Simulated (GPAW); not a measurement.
## AlNH₂F₂: property calculation

The run: property calculation of AlNH₂F₂. Method and program: HCTH407/dz(dzp), scalar-relativistic datasets + spin-orbit (GPAW 26.7.0).

The geometry comes from this level: GFN2-xTB.

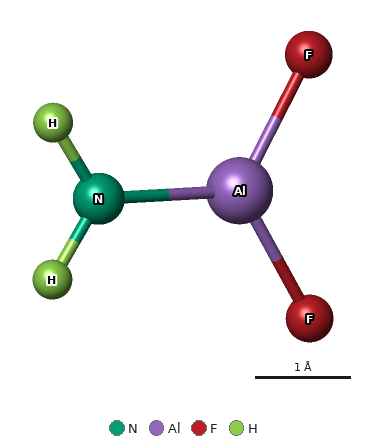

*The input geometry (ball-and-stick view, seen at a tilt). Sticks mark near contacts.*

Bond lengths as drawn: Al–F 1.64 Å, Al–N 1.76 Å and H–N 1.01 Å.

### The input (mol.py)
```python
import numpy as np
from ase import Atoms
from ase.units import Debye
from gpaw import GPAW, setup_paths
from gpaw.atom.configurations import parameters
from gpaw.atom.generator import Generator
from gpaw.spinorbit import soc_eigenstates
from gpaw.utilities.adjust_cell import adjust_cell

atoms = Atoms(['N', 'Al', 'F', 'F', 'H', 'H'],
    positions=[[ -0.370380,   0.895360,  -0.148750],
               [  0.298980,  -0.711860,   0.117750],
               [  1.474720,  -0.994470,   1.230890],
               [ -0.217980,  -2.018960,  -0.733990],
               [ -0.093620,   1.723030,   0.353550],
               [ -1.091720,   1.106910,  -0.819450]])
adjust_cell(atoms, 4.5, h=0.16)

for symbol in ['Al', 'F', 'H', 'N']:
    Generator(symbol, xcname='HCTH407', scalarrel=True, nofiles=True, txt=None).run(**parameters[symbol])
setup_paths.insert(0, '.')

calc = GPAW(mode='lcao',
            basis='dz(dzp)',
            h=0.16,
            xc='HCTH407',
            maxiter=120,
            symmetry='off',
            txt='mol.txt')
atoms.calc = calc

energy = atoms.get_potential_energy()
print(f'Energy: {energy:.5f} eV')
forces = atoms.get_forces()
print('Forces (eV/Ang)')
for symbol, f in zip(atoms.symbols, forces):
    print(f'{symbol:2} {f[0]:9.4f} {f[1]:9.4f} {f[2]:9.4f}')
dipole = atoms.get_dipole_moment() / Debye
print(f'Dipole: {np.linalg.norm(dipole):.3f} D')
homo, lumo = calc.get_homo_lumo()
print(f'HOMO                    {homo:.3f} eV')
print(f'LUMO: {lumo:.3f} eV')
print(f'Gap                     {lumo - homo:.3f} eV')

soc = soc_eigenstates(calc)
soc_levels = soc.eigenvalues()[0]
print('Levels with spin-orbit coupling (eV):')
print(soc_levels.round(3))
```

Launched with:
```bash
python3 -u mol.py | tee mol.out
```

### Output
```
Energy: -26.97176 eV
Forces (eV/Ang)
N     0.1992   -0.5562    0.1330
Al   -0.7276    1.7741   -0.2839
F     1.6054   -0.2392    1.5247
F    -0.7846   -1.7884   -1.2728
H     0.1818    0.6330    0.3415
H    -0.5210    0.2048   -0.4789
Dipole: 3.192 D
HOMO                    -6.769 eV
LUMO: -1.219 eV
Gap                     5.550 eV
Levels with spin-orbit coupling (eV):
[-29.258 -29.258 -29.012 -29.012 -21.574 -21.574 -12.76  -12.76  -11.993
 -11.993 -10.677 -10.677 -10.328 -10.328  -9.921  -9.921  -9.528  -9.528
  -9.341  -9.341  -9.185  -9.185  -6.769  -6.769  -1.219  -1.219  -0.557
  -0.557   1.358   1.358   1.511   1.511   3.112   3.112   3.826   3.826]
```

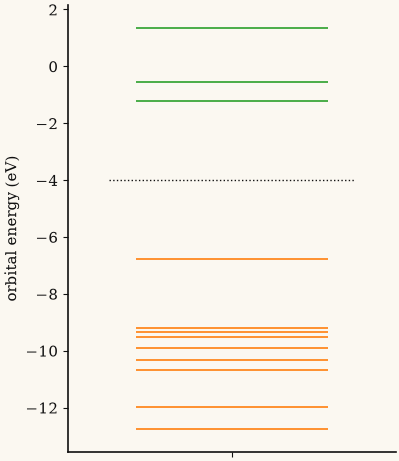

*Orbital energies near the frontier; the dotted line parts filled from empty levels, and levels within 0.02 eV of each other stand side by side.*

Highest filled −6.77 eV, lowest empty −1.22 eV, 5.55 eV apart.

### Summary

```csv
quantity,value
outcome,converged
energy relative to the program's reference atoms,−26.9718 eV
basis functions,36
largest force,2.331 eV/Å
HOMO,−6.77 eV
LUMO,−1.22 eV
dipole moment,3.19 D
hardware,"1 thread of Arm Neoverse V1, 24 GiB of memory available, shared host"
wall time,19 s
peak memory,0.97 GiB
```

### Remarks

Further notes kept with the run: datasets made with stock radii, not tested.
